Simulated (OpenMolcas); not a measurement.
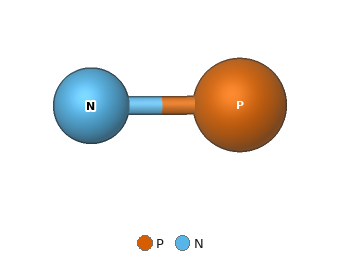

**Figure 1.** The molecule at the reference distance of 1.577 Å.

**Run report: PN⁺, relativistic diatomic calculation (part 1 of 2)**

PN⁺. Computed at this level: SA-CASSCF(9,8)/XMS-CASPT2 + RASSI spin-orbit (X2C scalar, AMFI), ANO-RCC-VTZP (OpenMolcas).

The input:
```
&GATEWAY
Coord
2
angstrom
P 0.0 0.0 0.0
N 0.0 0.0 1.5770
Basis=ANO-RCC-VTZP
Group=XY
RX2C
AMFI
ANGMom
0.0 0.0 0.0
RICD
&SEWARD
&GUESSORB
&RASSCF
FileOrb=$CurrDir/o21.orb
Symmetry=1
Spin=2
nActEl=9 0 0
Inactive=4 2
RAS2=4 4
CIRoot=7 7 1
Linear
Iterations=120 100
OrbListing=Nothing
PRWF=0.15
>>COPY $Project.RasOrb $CurrDir/o21.orb
>>COPY $Project.rasscf.h5 $CurrDir/r21.h5
&CASPT2
XMultistate=all
Imaginary=0.2
IPEA=0.25
MaxIter=40
>>COPY $Project.JobMix JOB001
&RASSCF
FileOrb=$CurrDir/o22.orb
Symmetry=2
Spin=2
nActEl=9 0 0
Inactive=4 2
RAS2=4 4
CIRoot=8 8 1
Linear
Iterations=120 100
OrbListing=Nothing
PRWF=0.15
>>COPY $Project.RasOrb $CurrDir/o22.orb
>>COPY $Project.rasscf.h5 $CurrDir/r22.h5
&CASPT2
XMultistate=all
Imaginary=0.2
IPEA=0.25
MaxIter=40
>>COPY $Project.JobMix JOB002
&RASSCF
FileOrb=$CurrDir/o41.orb
Symmetry=1
Spin=4
nActEl=9 0 0
Inactive=4 2
RAS2=4 4
CIRoot=5 5 1
Linear
Iterations=120 100
OrbListing=Nothing
PRWF=0.15
>>COPY $Project.RasOrb $CurrDir/o41.orb
>>COPY $Project.rasscf.h5 $CurrDir/r41.h5
&CASPT2
XMultistate=all
Imaginary=0.2
IPEA=0.25
MaxIter=40
>>COPY $Project.JobMix JOB003
&RASSCF
FileOrb=$CurrDir/o42.orb
Symmetry=2
Spin=4
nActEl=9 0 0
Inactive=4 2
RAS2=4 4
CIRoot=2 2 1
Linear
Iterations=120 100
OrbListing=Nothing
PRWF=0.15
>>COPY $Project.RasOrb $CurrDir/o42.orb
>>COPY $Project.rasscf.h5 $CurrDir/r42.h5
&CASPT2
XMultistate=all
Imaginary=0.2
IPEA=0.25
MaxIter=40
>>COPY $Project.JobMix JOB004
&RASSCF
FileOrb=$CurrDir/o61.orb
Symmetry=1
Spin=6
nActEl=9 0 0
Inactive=4 2
RAS2=4 4
CIRoot=1 1 1
Linear
Iterations=120 100
OrbListing=Nothing
PRWF=0.15
>>COPY $Project.RasOrb $CurrDir/o61.orb
>>COPY $Project.rasscf.h5 $CurrDir/r61.h5
&CASPT2
XMultistate=all
Imaginary=0.2
IPEA=0.25
MaxIter=40
>>COPY $Project.JobMix JOB005
&RASSI
Nr of JobIphs=5 7 8 5 2 1
1 2 3 4 5 6 7
1 2 3 4 5 6 7 8
1 2 3 4 5
1 2
1
SpinOrbit
EJob
Omega
MEES
MESO
Properties=4
'AngMom' 3 'Mltpl  1' 1 'Mltpl  1' 2 'Mltpl  1' 3
Thrs=1.0d-4
>>COPY $Project.rassi.h5 $CurrDir/so.h5
```

The first orbital files come from an earlier step.

Hardware: 1 thread of Arm Neoverse V1, 24 GiB of memory available, shared host.

Run as:
```bash
pymolcas m.inp (one call a module block, same work directory)
```

Output (extracts):
```
++    Wave function specifications:
      Number of closed shell electrons          12
      Number of electrons in active shells       9
      Number of inactive orbitals                6
      Number of active orbitals                  8
      Number of secondary orbitals              50
      Spin quantum number                      0.5
      State symmetry                             1
++    Orbital specifications:
      Symmetry species                           1   2
                                                 a   b
      Frozen orbitals                            0   0
      Inactive orbitals                          4   2
      Active orbitals                            4   4
      RAS2 orbitals                              4   4
      Secondary orbitals                        26  24
      Number of basis functions                 34  30
      printout of CI-coefficients larger than  0.15 for root  1
      energy=    -395.750729
      conf/sym  1111 2222     Coeff  Weight
           379  022u 0022  -0.89885 0.80793
      printout of CI-coefficients larger than  0.15 for root  2
      energy=    -395.621896
      conf/sym  1111 2222     Coeff  Weight
           360  022u d02u  -0.19567 0.03829
           361  022u 0d2u  -0.26932 0.07253
           369  022u u02d   0.20277 0.04112
           370  022u 0u2d   0.27909 0.07789
           375  022u d0u2   0.26932 0.07253
           376  022u 0du2  -0.19567 0.03829
           377  022u u0d2  -0.27909 0.07789
           378  022u 0ud2   0.20277 0.04112
           650  02u2 0u2d   0.17860 0.03190
           657  02u2 u0d2  -0.17860 0.03190
           659  02u2 0022   0.54900 0.30140
      printout of CI-coefficients larger than  0.15 for root  3
      energy=    -395.552014
      conf/sym  1111 2222     Coeff  Weight
           360  022u d02u   0.37421 0.14003
           361  022u 0d2u  -0.27187 0.07391
           369  022u u02d   0.40093 0.16075
           370  022u 0u2d  -0.29130 0.08485
           375  022u d0u2   0.27187 0.07391
           376  022u 0du2   0.37421 0.14004
           377  022u u0d2   0.29130 0.08485
           378  022u 0ud2   0.40093 0.16075
      printout of CI-coefficients larger than  0.15 for root  4
      energy=    -395.548980
      conf/sym  1111 2222     Coeff  Weight
           360  022u d02u   0.47233 0.22309
           361  022u 0d2u  -0.40685 0.16553
           369  022u u02d   0.18809 0.03538
           370  022u 0u2d  -0.16202 0.02625
           375  022u d0u2  -0.40685 0.16553
           376  022u 0du2  -0.47233 0.22309
           377  022u u0d2  -0.16201 0.02625
           378  022u 0ud2  -0.18809 0.03538
      printout of CI-coefficients larger than  0.15 for root  5
      energy=    -395.548980
      conf/sym  1111 2222     Coeff  Weight
           360  022u d02u   0.40685 0.16553
           361  022u 0d2u   0.47233 0.22309
           369  022u u02d   0.16202 0.02625
           370  022u 0u2d   0.18809 0.03538
           375  022u d0u2   0.47233 0.22309
           376  022u 0du2  -0.40685 0.16553
           377  022u u0d2   0.18809 0.03538
           378  022u 0ud2  -0.16201 0.02625
      printout of CI-coefficients larger than  0.15 for root  6
      energy=    -395.533962
      conf/sym  1111 2222     Coeff  Weight
           360  022u d02u  -0.22347 0.04994
           369  022u u02d   0.55855 0.31197
           370  022u 0u2d   0.29084 0.08459
           376  022u 0du2   0.22348 0.04994
           377  022u u0d2   0.29084 0.08459
           378  022u 0ud2  -0.55855 0.31197
      printout of CI-coefficients larger than  0.15 for root  7
      energy=    -395.533962
      conf/sym  1111 2222     Coeff  Weight
           361  022u 0d2u  -0.22347 0.04994
           369  022u u02d  -0.29084 0.08459
           370  022u 0u2d   0.55855 0.31197
           375  022u d0u2  -0.22347 0.04994
           377  022u u0d2   0.55855 0.31197
           378  022u 0ud2   0.29084 0.08459
      Natural orbitals and occupation numbers for root  1
      sym 1:   0.028932   1.989710   1.936935   1.023400
      sym 2:   0.131067   0.131067   1.879444   1.879444
      Natural orbitals and occupation numbers for root  2
      sym 1:   0.042034   1.983644   1.664547   1.301201
      sym 2:   0.387110   0.387110   1.617177   1.617177
      Natural orbitals and occupation numbers for root  3
      sym 1:   0.024087   1.991363   1.942954   1.018784
      sym 2:   0.531328   0.531329   1.480077   1.480078
      Natural orbitals and occupation numbers for root  4
      sym 1:   0.023519   1.988893   1.939176   1.014107
      sym 2:   0.534907   0.534906   1.482246   1.482245
      Natural orbitals and occupation numbers for root  5
      sym 1:   0.023519   1.988893   1.939176   1.014107
      sym 2:   0.534907   0.534906   1.482246   1.482245
      Natural orbitals and occupation numbers for root  6
      sym 1:   0.033669   1.989637   1.945175   1.009341
      sym 2:   0.538720   0.538722   1.472367   1.472370
      Natural orbitals and occupation numbers for root  7
      sym 1:   0.033670   1.989637   1.945174   1.009340
      sym 2:   0.538721   0.538722   1.472368   1.472369
      RASSCF energy for state  7                   -395.53396166
::    RASSCF root number  1 Total energy:   -395.75072881
::    RASSCF root number  2 Total energy:   -395.62189649
::    RASSCF root number  3 Total energy:   -395.55201436
::    RASSCF root number  4 Total energy:   -395.54898007
::    RASSCF root number  5 Total energy:   -395.54898007
::    RASSCF root number  6 Total energy:   -395.53396166
::    RASSCF root number  7 Total energy:   -395.53396166
      Von Neumann Entropy (Root   1) =  1.31908
++    Wave function specifications:
      Number of closed shell electrons           0
      Number of electrons in active shells       9
      Number of inactive orbitals                0
      Number of active orbitals                  8
      Number of secondary orbitals              50
      Spin quantum number                      0.5
      State symmetry                             1
      Number of CSFs                          1176
      Number of CASSCF root(s) available         7
      CASPT2 state passed to geometry opt.       7
      A file JOBMIX will be created
      This is a MULTI-STATE CASSCF reference
      Number of CI roots used                    7
      These are:                                 1   2   3   4   5   6   7
      Off-diagonal elements of Heff are computed
  FINAL CASPT2 RESULT:
      Reference energy:        -395.7507288114
      E2 (Non-variational):      -0.1936295595
      Shift correction:          -0.0013683474
      E2 (Variational):          -0.1949979069
      Total energy:            -395.9457267183
      Reference weight:           0.93384
  FINAL CASPT2 RESULT:
      Reference energy:        -395.6218964928
      E2 (Non-variational):      -0.1856379301
      Shift correction:          -0.0015158440
      E2 (Variational):          -0.1871537742
      Total energy:            -395.8090502670
      Reference weight:           0.93550
  FINAL CASPT2 RESULT:
      Reference energy:        -395.5520143555
      E2 (Non-variational):      -0.2038435629
      Shift correction:          -0.0016351523
      E2 (Variational):          -0.2054787153
      Total energy:            -395.7574930708
      Reference weight:           0.92938
  FINAL CASPT2 RESULT:
      Reference energy:        -395.5489800665
      E2 (Non-variational):      -0.1986664615
      Shift correction:          -0.0015238688
      E2 (Variational):          -0.2001903304
      Total energy:            -395.7491703969
      Reference weight:           0.93298
  FINAL CASPT2 RESULT:
      Reference energy:        -395.5489800665
      E2 (Non-variational):      -0.1989854333
      Shift correction:          -0.0015309177
      E2 (Variational):          -0.2005163510
      Total energy:            -395.7494964175
      Reference weight:           0.93274
  FINAL CASPT2 RESULT:
      Reference energy:        -395.5339616619
      E2 (Non-variational):      -0.2054424418
      Shift correction:          -0.0016872350
      E2 (Variational):          -0.2071296768
      Total energy:            -395.7410913387
      Reference weight:           0.92797
  FINAL CASPT2 RESULT:
      Reference energy:        -395.5339616618
      E2 (Non-variational):      -0.2053272346
      Shift correction:          -0.0016844980
      E2 (Variational):          -0.2070117327
      Total energy:            -395.7409733945
      Reference weight:           0.92805
       Total XMS-CASPT2 energies:
::    XMS-CASPT2 Root  1     Total energy:   -395.94580229
::    XMS-CASPT2 Root  2     Total energy:   -395.80897470
::    XMS-CASPT2 Root  3     Total energy:   -395.75749306
::    XMS-CASPT2 Root  4     Total energy:   -395.74949678
::    XMS-CASPT2 Root  5     Total energy:   -395.74912876
::    XMS-CASPT2 Root  6     Total energy:   -395.74111041
::    XMS-CASPT2 Root  7     Total energy:   -395.74099559
++    Wave function specifications:
      Number of closed shell electrons          12
      Number of electrons in active shells       9
      Number of inactive orbitals                6
      Number of active orbitals                  8
      Number of secondary orbitals              50
      Spin quantum number                      0.5
      State symmetry                             2
      printout of CI-coefficients larger than  0.15 for root  1
      energy=    -395.740863
      conf/sym  1111 2222     Coeff  Weight
           198  0222 002u  -0.91361 0.83468
           204  0222 00u2   0.18341 0.03364
      printout of CI-coefficients larger than  0.15 for root  2
      energy=    -395.740863
      conf/sym  1111 2222     Coeff  Weight
           198  0222 002u   0.18341 0.03364
           204  0222 00u2   0.91361 0.83468
      printout of CI-coefficients larger than  0.15 for root  3
      energy=    -395.581185
      conf/sym  1111 2222     Coeff  Weight
           191  0222 u020  -0.15044 0.02263
           196  0222 u0du  -0.36027 0.12979
           197  0222 0udu  -0.65618 0.43058
           201  0222 0uud  -0.15913 0.02532
           202  0222 u002   0.50844 0.25851
           203  0222 0u02  -0.18137 0.03290
      printout of CI-coefficients larger than  0.15 for root  4
      energy=    -395.581185
      conf/sym  1111 2222     Coeff  Weight
           191  0222 u020   0.18138 0.03290
           192  0222 0u20   0.50844 0.25851
           196  0222 u0du   0.19028 0.03621
           197  0222 0udu  -0.30174 0.09105
           200  0222 u0ud  -0.64784 0.41969
           201  0222 0uud   0.24179 0.05846
           203  0222 0u02  -0.15044 0.02263
      printout of CI-coefficients larger than  0.15 for root  5
      energy=    -395.543635
      conf/sym  1111 2222     Coeff  Weight
           191  0222 u020  -0.40974 0.16789
           192  0222 0u20   0.26647 0.07101
           196  0222 u0du   0.18843 0.03550
           197  0222 0udu   0.28973 0.08394
           200  0222 u0ud   0.32636 0.10651
           201  0222 0uud   0.50183 0.25183
           202  0222 u002   0.40974 0.16789
           203  0222 0u02  -0.26647 0.07101
      printout of CI-coefficients larger than  0.15 for root  6
      energy=    -395.543635
      conf/sym  1111 2222     Coeff  Weight
           191  0222 u020  -0.26648 0.07101
           192  0222 0u20  -0.40974 0.16789
           196  0222 u0du  -0.28973 0.08394
           197  0222 0udu   0.18843 0.03550
           200  0222 u0ud  -0.50183 0.25183
           201  0222 0uud   0.32636 0.10651
           202  0222 u002   0.26647 0.07101
           203  0222 0u02   0.40974 0.16789
      printout of CI-coefficients larger than  0.15 for root  7
      energy=    -395.531116
      conf/sym  1111 2222     Coeff  Weight
           191  0222 u020  -0.17208 0.02961
           200  0222 u0ud  -0.19566 0.03828
           202  0222 u002  -0.22396 0.05016
           203  0222 0u02  -0.42972 0.18466
           467  0220 u022  -0.42480 0.18045
           468  0220 0u22  -0.59491 0.35392
      printout of CI-coefficients larger than  0.15 for root  8
      energy=    -395.531116
      conf/sym  1111 2222     Coeff  Weight
           191  0222 u020   0.42973 0.18467
           192  0222 0u20  -0.22396 0.05016
           201  0222 0uud   0.17768 0.03157
           203  0222 0u02  -0.17208 0.02961
           467  0220 u022   0.59490 0.35391
           468  0220 0u22  -0.42480 0.18045
      Natural orbitals and occupation numbers for root  1
      sym 1:   0.031822   1.988501   1.976397   1.955621
      sym 2:   0.122424   0.059856   1.887878   0.977500
      Natural orbitals and occupation numbers for root  2
      sym 1:   0.031822   1.988501   1.976397   1.955621
      sym 2:   0.059856   0.122424   0.977500   1.887878
      Natural orbitals and occupation numbers for root  3
      sym 1:   0.028250   1.986304   1.974352   1.951706
      sym 2:   0.379912   0.654772   0.691684   1.333019
      Natural orbitals and occupation numbers for root  4
      sym 1:   0.028250   1.986304   1.974352   1.951706
      sym 2:   0.654772   0.379913   1.333019   0.691684
      Natural orbitals and occupation numbers for root  5
      sym 1:   0.024410   1.993080   1.981912   1.961704
      sym 2:   0.520934   0.520933   0.998515   0.998512
      Natural orbitals and occupation numbers for root  6
      sym 1:   0.024411   1.993081   1.981912   1.961703
      sym 2:   0.520935   0.520932   0.998518   0.998509
      Natural orbitals and occupation numbers for root  7
      sym 1:   0.015964   1.988970   1.875694   0.786454
      sym 2:   0.166166   0.976317   1.339740   1.850696
      Natural orbitals and occupation numbers for root  8
      sym 1:   0.015964   1.988970   1.875695   0.786468
      sym 2:   0.976315   0.166167   1.850693   1.339728
      RASSCF energy for state  8                   -395.53111599
::    RASSCF root number  1 Total energy:   -395.74086314
::    RASSCF root number  2 Total energy:   -395.74086313
::    RASSCF root number  3 Total energy:   -395.58118510
::    RASSCF root number  4 Total energy:   -395.58118510
::    RASSCF root number  5 Total energy:   -395.54363465
::    RASSCF root number  6 Total energy:   -395.54363465
::    RASSCF root number  7 Total energy:   -395.53111600
::    RASSCF root number  8 Total energy:   -395.53111599
      Von Neumann Entropy (Root   1) =  1.13346
++    Wave function specifications:
      Number of closed shell electrons           0
      Number of electrons in active shells       9
      Number of inactive orbitals                0
      Number of active orbitals                  8
      Number of secondary orbitals              50
      Spin quantum number                      0.5
      State symmetry                             2
      Number of CSFs                          1176
      Number of CASSCF root(s) available         8
      CASPT2 state passed to geometry opt.       8
      A file JOBMIX will be created
      This is a MULTI-STATE CASSCF reference
      Number of CI roots used                    8
      These are:                                 1   2   3   4   5   6   7   8
      Off-diagonal elements of Heff are computed
  FINAL CASPT2 RESULT:
      Reference energy:        -395.7408631446
      E2 (Non-variational):      -0.1913933374
      Shift correction:          -0.0012971377
      E2 (Variational):          -0.1926904751
      Total energy:            -395.9335536197
      Reference weight:           0.93596
  FINAL CASPT2 RESULT:
      Reference energy:        -395.7408631343
      E2 (Non-variational):      -0.1913933567
      Shift correction:          -0.0012971383
      E2 (Variational):          -0.1926904950
      Total energy:            -395.9335536293
      Reference weight:           0.93596
  FINAL CASPT2 RESULT:
      Reference energy:        -395.5811850981
      E2 (Non-variational):      -0.1937511707
      Shift correction:          -0.0014312147
  SPIN-FREE ENERGIES:
  (Shifted by EMIN (a.u.) =       -395.9458022894)
 SF State       Relative EMIN(au)   Rel lowest level(eV)    D:o, cm**(-1)      Abs_M
     1             0.0000000000        0.0000000000              0.0000         0.0
     8             0.0126898572        0.3453086047           2785.1017         1.0
     9             0.0126898806        0.3453092436           2785.1069         1.0
    16             0.1086787541        2.9572995544          23852.2295         0.0
     2             0.1368275869        3.7232683165          30030.1842         0.0
    21             0.1390509762        3.7837698225          30518.1618         1.0
    22             0.1390509762        3.7837698225          30518.1618         1.0
    17             0.1418700889        3.8604817850          31136.8855         2.0
    18             0.1420680901        3.8658696736          31180.3417         2.0
    19             0.1647296042        4.4825208866          36153.9692         0.0
    10             0.1686192354        4.5883631432          37007.6445         1.0
    11             0.1686195052        4.5883704846          37007.7037         1.0
     3             0.1883092253        5.1241550640          41329.0978         0.0
     4             0.1963055066        5.3417449632          43084.0787         2.0
     5             0.1966735262        5.3517592848          43164.8497         2.0
    12             0.1999300319        5.4403733193          43879.5700         2.6
    13             0.1999304146        5.4403837333          43879.6540         2.6
     6             0.2046918771        5.5699497282          44924.6743         2.0
     7             0.2048067002        5.5730742248          44949.8750         2.0
    14             0.2062991827        5.6136867434          45277.4371         1.8
    15             0.2062994154        5.6136930740          45277.4881         1.8
    23             0.2359751333        6.4212104953          51790.5554         0.0
    20             0.2437579013        6.6329904039          53498.6755         0.0
```

(Continued in part 2.) Outcome of the run: converged; components of a degenerate state are split by 81 cm⁻¹.

Time and hardware: the OpenMolcas run behind this (2 atoms in its input) needed 32 s on one thread of Arm Neoverse V1. The machine was shared with other jobs, which can slow a run.
